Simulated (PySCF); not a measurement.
**methyl ethyl disulfide (C₃H₈S₂): runs on many settings**

Aim: see how methyl ethyl disulfide (C₃H₈S₂) (`CCSSC`) answers to the choice of functional, basis, grid and SCF options, and what happens with inputs that are wrong on purpose.

Computed with PySCF 2.14.0, with density-fitted response routines of our own, on a single molecule, in the gas phase or a continuum. Atoms are numbered from 0 throughout.

### 1 The starting structure

13 atoms, charge 0, multiplicity 1; geometry from: GFN2-xTB.

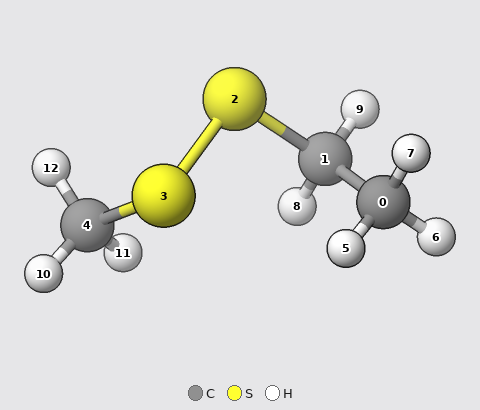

As it starts; carbon grey, sulfur yellow, hydrogen white, atoms numbered.

### 2 TDDFT and polarisability: PBE0/def2-SVPD

Job settings and geometry (Å):

```
{"job": {"kind": "uv", "xc": "PBE0", "basis": "def2-SVPD", "nstates": 25, "ntriplets": 0, "tda": false, "grid": 4}, "charge": 0, "multiplicity": 1}
C     -2.022670     0.266196    -0.530603
C     -1.099823    -0.791285     0.035547
S     -0.115385    -0.155199     1.450059
S      1.057664     1.248971     0.579892
C      2.533620     0.285019     0.104885
H     -1.447405     1.119607    -0.885801
H     -2.590656    -0.142189    -1.364086
H     -2.716456     0.611398     0.232385
H     -0.401190    -1.163169    -0.713779
H     -1.654583    -1.628775     0.455509
H      3.243608     0.997171    -0.300798
H      2.265616    -0.447940    -0.649741
H      2.943271    -0.199317     0.985059
```

Method: TDDFT PBE0/def2-SVPD, vertical, gas phase, core orbitals frozen in the response.

On the command line:

```
$ OMP_NUM_THREADS=1 python probes_run.py task.json out
```

This one command runs all jobs of the session in turn.

Log:

```text
coarse grid: 11472 points
cycle   1  E = -914.6671844060  dE =  2.900e-01  |g| = 2.708e-01  |ddm| = 4.312e+00
cycle   2  E = -914.6699223950  dE = -2.738e-03  |g| = 2.685e-01  |ddm| = 7.457e-01
cycle   3  E = -914.6885649151  dE = -1.864e-02  |g| = 3.332e-02  |ddm| = 3.369e-01
cycle   4  E = -914.6888279660  dE = -2.631e-04  |g| = 1.633e-02  |ddm| = 9.160e-02
cycle   5  E = -914.6889043433  dE = -7.638e-05  |g| = 4.231e-03  |ddm| = 3.355e-02
cycle   6  E = -914.6889090149  dE = -4.672e-06  |g| = 6.047e-04  |ddm| = 7.854e-03
final grid: 268872 points
cycle   7  E = -914.7775247234  dE = -2.214e-05  |g| = 8.778e-03  |ddm| = 6.655e-02
cycle   8  E = -914.7775096238  dE =  1.510e-05  |g| = 1.140e-02  |ddm| = 2.585e-02
cycle   9  E = -914.7775447558  dE = -3.513e-05  |g| = 7.553e-04  |ddm| = 1.545e-02
cycle  10  E = -914.7775449259  dE = -1.701e-07  |g| = 1.517e-04  |ddm| = 1.698e-03
cycle  11  E = -914.7775449315  dE = -5.651e-09  |g| = 3.738e-05  |ddm| = 2.774e-04
cycle  12  E = -914.7775449319  dE = -3.433e-10  |g| = 1.328e-05  |ddm| = 7.783e-05
converged SCF energy = -914.7775449319

Static polarisability (au): isotropic 80.978, principal 70.487 73.239 99.207

Singlet excitations
state   eV       nm        f      main configurations
  1   4.9860    248.7   0.00298   H-1->L 0.91
  2   4.9945    248.2   0.01178   H->L 0.90
  3   6.1294    202.3   0.00065   H->L+1 0.54, H-1->L+1 0.23, H->L+2 0.09
  4   6.2784    197.5   0.00696   H->L+2 0.31, H-1->L+2 0.23, H->L+1 0.13
  5   6.3132    196.4   0.04365   H-1->L+1 0.49, H->L+1 0.23, H-1->L+2 0.12
  6   6.4271    192.9   0.01438   H->L+3 0.44, H-1->L+3 0.16, H-1->L+1 0.11
  7   6.5200    190.2   0.03247   H-1->L+2 0.54, H->L+3 0.25, H->L+2 0.13
  8   6.5561    189.1   0.01359   H-1->L+3 0.57, H->L+2 0.28
  9   7.0398    176.1   0.04980   H->L+4 0.90
 10   7.0889    174.9   0.00344   H-1->L+4 0.90
 11   7.1814    172.6   0.01186   H->L+5 0.52, H->L+6 0.23, H-1->L+5 0.12
 12   7.2430    171.2   0.04442   H-1->L+5 0.38, H-1->L+6 0.35, H->L+6 0.14
 13   7.2861    170.2   0.01261   H->L+6 0.44, H->L+5 0.31, H-1->L+5 0.13
 14   7.3880    167.8   0.01115   H-1->L+6 0.52, H-1->L+5 0.26, H->L+6 0.12
 15   7.6467    162.1   0.18694   H-2->L 0.81
 16   7.9469    156.0   0.02019   H->L+7 0.87
 17   7.9896    155.2   0.02448   H-1->L+7 0.89
 18   8.0529    154.0   0.00744   H-3->L 0.81, H->L+8 0.08
 19   8.1305    152.5   0.05044   H->L+8 0.59, H-1->L+8 0.17, H-3->L 0.09
 20   8.1604    151.9   0.08127   H-1->L+8 0.74, H->L+8 0.21
 21   8.2191    150.8   0.04502   H->L+9 0.81, H-1->L+9 0.13
 22   8.2387    150.5   0.00254   H-1->L+9 0.73, H->L+9 0.12
 23   8.3892    147.8   0.01917   H->L+10 0.37, H-1->L+10 0.30
 24   8.4279    147.1   0.02407   H-2->L+1 0.63, H-2->L+2 0.22
 25   8.4786    146.2   0.01344   H->L+11 0.38, H->L+10 0.23, H-1->L+11 0.15
```

It took 46 s on 1 thread of Arm Neoverse V1, shared host; peak memory 0.71 GiB.

Frontier orbitals and where they lie:

| orbital | eV | atoms |
| --- | --- | --- |
| HOMO−3 | -9.70 | S2 26 %, S3 18 %, C0 17 % |
| HOMO−2 | -9.05 | S3 35 %, S2 34 %, C1 9 % |
| HOMO−1 | -6.83 | S2 43 %, S3 34 %, C1 8 % |
| HOMO | -6.80 | S3 43 %, S2 35 %, C4 8 % |
| LUMO | -0.31 | S2 43 %, S3 41 %, C4 4 % |
| LUMO+1 | 0.52 | S3 28 %, C4 14 %, S2 12 % |
| LUMO+2 | 0.75 | S2 33 %, S3 21 %, C1 11 % |

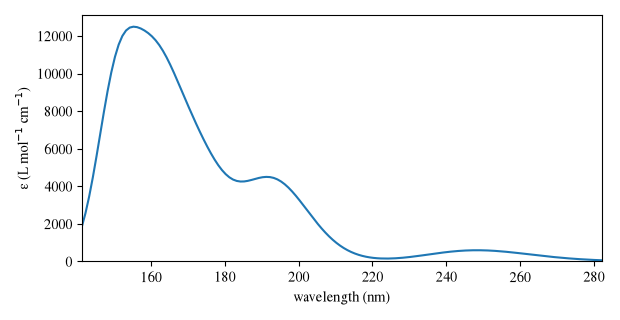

Absorption spectrum: each of the 25 states is a Gaussian band of 0.4 eV half-width at 1/e. Beyond the last state computed it falls off for lack of states.

Ground-state properties from the same run:

| property | computed |
| --- | --- |
| dipole moment (D) | 2.12 |
| polarisability (Å³) | 12.00 |
| HOMO–LUMO gap (eV) | 6.49 |
| −ε(HOMO) (eV) | 6.80 |

### 3 Nuclear shieldings: BLYP/pcSseg-1 in chloroform

Settings changed since step 2:

```diff
@@ -1,2 +1,2 @@
-{"job": {"kind": "uv", "xc": "PBE0", "basis": "def2-SVPD", "nstates": 25, "ntriplets": 0, "tda": false, "grid": 4}, "charge": 0, "multiplicity": 1}
+{"job": {"kind": "nmr", "xc": "BLYP", "basis": "pcSseg-1", "solvent": "chloroform", "pop": true, "grid": 3, "scf": {"conv": 1e-11}}, "charge": 0, "multiplicity": 1}
 C     -2.022670     0.266196    -0.530603
```

Method: GIAO BLYP/pcSseg-1 NMR shielding, non-relativistic, IEF-PCM chloroform.

Log:

```text
final grid: 158584 points
cycle   1  E = -915.3336267876  dE =  2.451e-01  |g| = 4.912e-01  |ddm| = 3.258e+00
cycle   2  E = -915.2464937115  dE =  8.713e-02  |g| = 7.480e-01  |ddm| = 1.070e+00
cycle   3  E = -915.3973482599  dE = -1.509e-01  |g| = 8.953e-02  |ddm| = 6.914e-01
cycle   4  E = -915.3994401182  dE = -2.092e-03  |g| = 3.060e-02  |ddm| = 1.549e-01
cycle   5  E = -915.3996422484  dE = -2.021e-04  |g| = 8.646e-03  |ddm| = 3.298e-02
cycle   6  E = -915.3996592315  dE = -1.698e-05  |g| = 2.400e-03  |ddm| = 9.271e-03
cycle   7  E = -915.3996604325  dE = -1.201e-06  |g| = 9.345e-04  |ddm| = 3.410e-03
cycle   8  E = -915.3996606679  dE = -2.354e-07  |g| = 2.221e-04  |ddm| = 1.205e-03
cycle   9  E = -915.3996606816  dE = -1.370e-08  |g| = 4.170e-05  |ddm| = 3.084e-04
cycle  10  E = -915.3996606821  dE = -4.745e-10  |g| = 1.060e-05  |ddm| = 6.100e-05
cycle  11  E = -915.3996606821  dE = -2.456e-11  |g| = 4.594e-06  |ddm| = 2.033e-05
cycle  12  E = -915.3996606821  dE = -4.775e-12  |g| = 1.835e-06  |ddm| = 6.240e-06
converged SCF energy = -915.3996606821

GIAO shielding tensors (ppm)
atom      isotropic    diamagn.    paramagn.     s11        s22        s33       span
  0 C      161.036     246.123     -85.087    139.177    164.618    179.313     40.136
  1 C      137.934     250.284    -112.350    119.005    133.735    161.061     42.056
  2 S      349.680    1057.738    -708.058    216.632    317.519    514.889    298.257
  3 S      459.241    1057.567    -598.326    264.314    422.485    690.926    426.612
  4 C      149.032     250.078    -101.046    114.303    151.971    180.820     66.517
  5 H       29.857      30.584      -0.727     25.002     31.318     33.250      8.248
  6 H       30.436      28.406       2.030     25.751     27.650     37.907     12.156
  7 H       30.838      29.358       1.480     27.090     28.642     36.783      9.693
  8 H       28.996      32.235      -3.240     23.227     29.475     34.285     11.058
  9 H       29.386      30.430      -1.044     23.965     27.826     36.368     12.403
 10 H       29.869      28.959       0.909     24.877     26.483     38.247     13.369
 11 H       29.098      31.312      -2.215     23.891     28.358     35.045     11.154
 12 H       29.510      29.668      -0.158     25.176     27.561     35.793     10.617
```

It took 19 s on 1 thread of Arm Neoverse V1, shared host; peak memory 0.76 GiB.

The references, computed at this level on geometries of the same kind, shield at (ppm): 1H TMS 31.79, 13C TMS 178.7. Their shielding less the atom's gives the shift. The references are single molecules in the same continuum. Atoms listed in one row are averaged.

| atoms | environment | σ (ppm) | δ (ppm) |
| --- | --- | --- | --- |
| C1 | sp3 CH2 bonded to S | 137.9 | 40.7 |
| C4 | methyl carbon bonded to S | 149.0 | 29.6 |
| C0 | methyl carbon | 161.0 | 17.6 |
| H8, H9 | hydrogen on an sp3 CH2 bonded to S | 29.19 | 2.60 |
| H10, H11, H12 | hydrogen on a methyl carbon bonded to S | 29.49 | 2.29 |
| H5, H6, H7 | hydrogen on a methyl carbon | 30.38 | 1.41 |
| S2 | disulfide sulfur | 350 | – |
| S3 | disulfide sulfur | 459 | – |

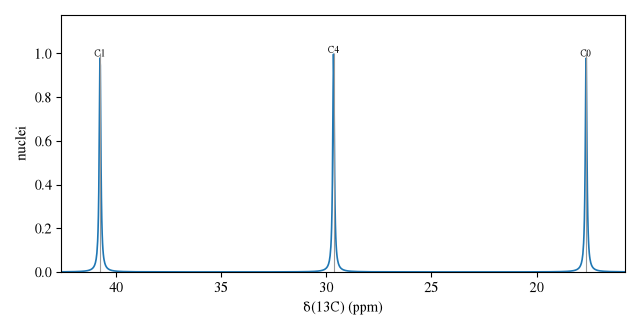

13C lines at the computed shifts, without couplings. Lines are broadened to a width of 0.09 ppm (Lorentzian).

Charges from the same density, by scheme (e):

| atoms | Mulliken | IAO | Hirshfeld | ESP fit |
| --- | --- | --- | --- | --- |
| C0 | -0.15 | -0.40 | -0.10 | -0.02 |
| C1 | -0.27 | -0.32 | -0.05 | 0.00 |
| S2 | -0.07 | 0.00 | -0.02 | -0.19 |
| S3 | -0.09 | 0.02 | -0.01 | -0.11 |
| C4 | -0.26 | -0.49 | -0.10 | -0.30 |

ESP fit charges:

C0 -0.02; C1 0.00; S2 -0.19; S3 -0.11; C4 -0.30; H5 0.01; H6 0.01; H7 0.03; H8 0.07; H9 0.09; H10 0.16; H11 0.13; H12 0.12

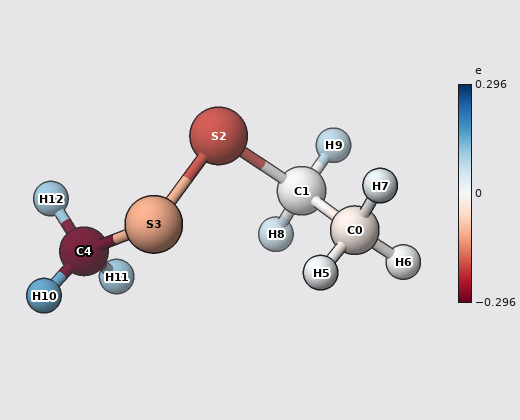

ESP fit charges, as colours on the atoms.

Mayer bond orders: C0–C1 1.07, C1–S2 0.96, S2–S3 1.09, S3–C4 0.97.

### 4 Ultraviolet spectrum: BP86/def2-SVPD

Settings changed since step 3:

```diff
@@ -1,2 +1,2 @@
-{"job": {"kind": "nmr", "xc": "BLYP", "basis": "pcSseg-1", "solvent": "chloroform", "pop": true, "grid": 3, "scf": {"conv": 1e-11}}, "charge": 0, "multiplicity": 1}
+{"job": {"kind": "uv", "xc": "BP86", "basis": "def2-SVPD", "nstates": 25, "ntriplets": 2, "tda": false}, "charge": 0, "multiplicity": 1}
 C     -2.022670     0.266196    -0.530603
```

Method: TDDFT BP86/def2-SVPD, vertical, gas phase, core orbitals frozen in the response.

Log:

```text
coarse grid: 11472 points
cycle   1  E = -915.1047477832  dE =  2.163e-01  |g| = 4.426e-01  |ddm| = 4.568e+00
cycle   2  E = -915.0369909994  dE =  6.776e-02  |g| = 6.709e-01  |ddm| = 1.285e+00
cycle   3  E = -915.1588457792  dE = -1.219e-01  |g| = 8.567e-02  |ddm| = 8.027e-01
cycle   4  E = -915.1608989221  dE = -2.053e-03  |g| = 3.379e-02  |ddm| = 2.147e-01
cycle   5  E = -915.1612132427  dE = -3.143e-04  |g| = 8.820e-03  |ddm| = 6.460e-02
cycle   6  E = -915.1612328973  dE = -1.965e-05  |g| = 2.553e-03  |ddm| = 1.786e-02
cycle   7  E = -915.1612348694  dE = -1.972e-06  |g| = 7.737e-04  |ddm| = 5.351e-03
final grid: 100096 points
cycle   8  E = -915.2808568006  dE = -3.210e-05  |g| = 5.502e-03  |ddm| = 8.067e-02
cycle   9  E = -915.2808405771  dE =  1.622e-05  |g| = 9.265e-03  |ddm| = 1.723e-02
cycle  10  E = -915.2808639473  dE = -2.337e-05  |g| = 1.100e-03  |ddm| = 1.263e-02
cycle  11  E = -915.2808643856  dE = -4.383e-07  |g| = 2.834e-04  |ddm| = 2.379e-03
cycle  12  E = -915.2808643799  dE =  5.633e-09  |g| = 8.332e-05  |ddm| = 5.255e-04
cycle  13  E = -915.2808643820  dE = -2.048e-09  |g| = 3.022e-05  |ddm| = 1.838e-04
cycle  14  E = -915.2808643823  dE = -2.738e-10  |g| = 6.667e-06  |ddm| = 5.891e-05
converged SCF energy = -915.2808643823

Static polarisability (au): isotropic 84.183, principal 72.952 75.914 103.683

Singlet excitations
state   eV       nm        f      main configurations
  1   4.6995    263.8   0.00296   H-1->L 0.96
  2   4.7125    263.1   0.01138   H->L 0.96
  3   5.7343    216.2   0.01110   H->L+1 0.67, H->L+2 0.27
  4   5.7649    215.1   0.03599   H-1->L+1 0.70, H-1->L+2 0.20
  5   5.9334    209.0   0.01013   H->L+2 0.52, H->L+1 0.23, H-1->L+2 0.10
  6   5.9455    208.5   0.04215   H-1->L+2 0.54, H-1->L+1 0.15, H->L+2 0.13
  7   6.0193    206.0   0.00436   H->L+3 0.89
  8   6.0701    204.3   0.00511   H-1->L+3 0.85, H-1->L+2 0.10
  9   6.6027    187.8   0.03449   H->L+4 0.96
 10   6.6317    187.0   0.00123   H-1->L+4 0.96
 11   6.6721    185.8   0.01340   H->L+5 0.92
 12   6.7169    184.6   0.01342   H-1->L+5 0.91
 13   6.8400    181.3   0.01021   H->L+6 0.88, H-1->L+6 0.11
 14   6.8677    180.5   0.01892   H-1->L+6 0.82, H->L+6 0.11
 15   7.1095    174.4   0.14986   H-2->L 0.71, H-3->L 0.08
 16   7.3292    169.2   0.02441   H-3->L 0.85
 17   7.4395    166.7   0.02853   H->L+7 0.81, H-1->L+7 0.11
 18   7.4847    165.7   0.02272   H-1->L+7 0.86, H->L+7 0.11
 19   7.6538    162.0   0.00663   H->L+8 0.69, H-1->L+8 0.28
 20   7.6742    161.6   0.06076   H-1->L+8 0.61, H->L+8 0.29
 21   7.7263    160.5   0.02280   H->L+9 0.47, H-1->L+9 0.34, H-4->L 0.11
 22   7.7467    160.0   0.04303   H-1->L+9 0.61, H->L+9 0.30
 23   7.8239    158.5   0.03006   H-4->L 0.68, H->L+9 0.08
 24   7.8419    158.1   0.01572   H-2->L+1 0.84
 25   7.9348    156.3   0.01373   H->L+10 0.92

Triplet excitations (Tamm-Dancoff, eV): 4.0715 4.1131
```

Wall time 30 s (1 thread of Arm Neoverse V1, shared host); peak memory 0.63 GiB.

In short: HOMO -5.71 eV, LUMO -1.30 eV; lowest singlet 4.70 eV.

### 5 Indirect couplings: PBE0/def2-SVPD

Settings changed since step 4:

```diff
@@ -1,2 +1,2 @@
-{"job": {"kind": "uv", "xc": "BP86", "basis": "def2-SVPD", "nstates": 25, "ntriplets": 2, "tda": false}, "charge": 0, "multiplicity": 1}
+{"job": {"kind": "j", "xc": "PBE0", "basis": "def2-SVPD", "scf": {"max_cycle": 3}}, "charge": 0, "multiplicity": 1}
 C     -2.022670     0.266196    -0.530603
```

Level: PBE0/def2-SVPD indirect spin-spin coupling, non-relativistic, gas phase.

Log:

```text
final grid: 100096 points
cycle   1  E = -914.7566079050  dE =  2.906e-01  |g| = 2.644e-01  |ddm| = 4.307e+00
cycle   2  E = -914.7598791108  dE = -3.271e-03  |g| = 2.585e-01  |ddm| = 7.331e-01
cycle   3  E = -914.7772243772  dE = -1.735e-02  |g| = 3.224e-02  |ddm| = 3.268e-01
SCF not converged, last energy = -914.7772243772
```

Wall time 4.1 s (1 thread of Arm Neoverse V1, shared host); peak memory 0.71 GiB.

Why it failed: The cap of 3 cycles ended the SCF at a gradient of 3.2e-02. Cure: raise the cap. Numbers printed on the way are no properties of the molecule.

(Continued in part 2 of 2.)
